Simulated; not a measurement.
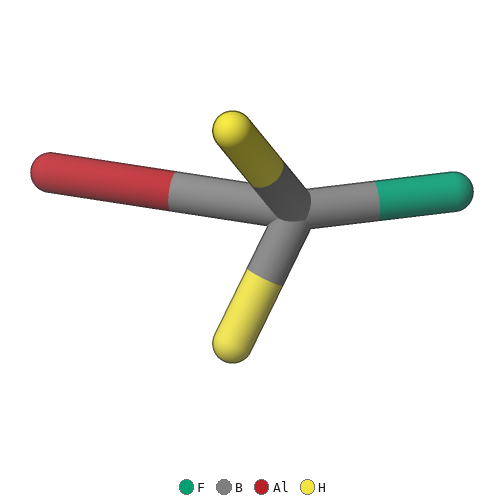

The species is neutral and a spin doublet. The computed structure is the end point of a PBE0-D4/def2-TZVP optimisation. No frequency run is at hand to confirm it as a minimum. Level of theory: UKS PBE0-D4/def2-TZVPP.

Computed properties:

The species is AlBFH2.
- HOMO energy (Kohn–Sham orbital): −5.59 eV
- ⟨S²⟩ of the determinant: 0.768

Cost: the PBE0-D4/def2-TZVPP run behind this (5 atoms in its input) took 2.6 s of wall time on 2 threads of virtual AMD Turin. The host was shared, so the time is rough. The program was a development build.
